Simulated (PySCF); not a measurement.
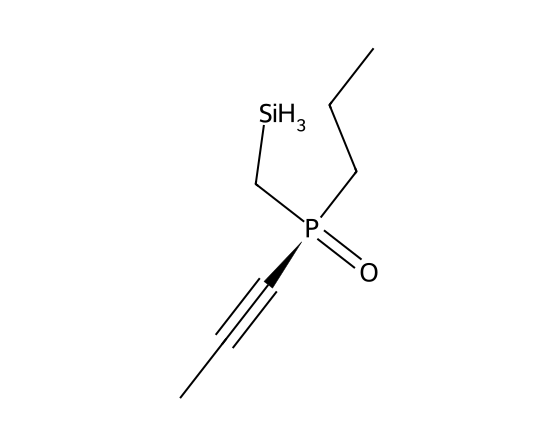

(Drawn from a calculation with PySCF.)

Skeletal drawing of a molecule.

Transcribe the drawing into SMILES.

Answer. CC#C[P@@](=O)(C[SiH3])CCC

Give the formula, hydrogens included.

Answer. C7H15OPSi.

An optimisation with PBE0-D3(BJ)/def2-SVP gave a structure of which point group?

Answer. C1.

The PBE0-D3(BJ)/def2-SVP geometry optimisation behind this (25 atoms in its input) needed 12 min on one thread of Intel Xeon Platinum 8259CL, with a peak memory of 1 GiB. The host was shared, so the time is rough.
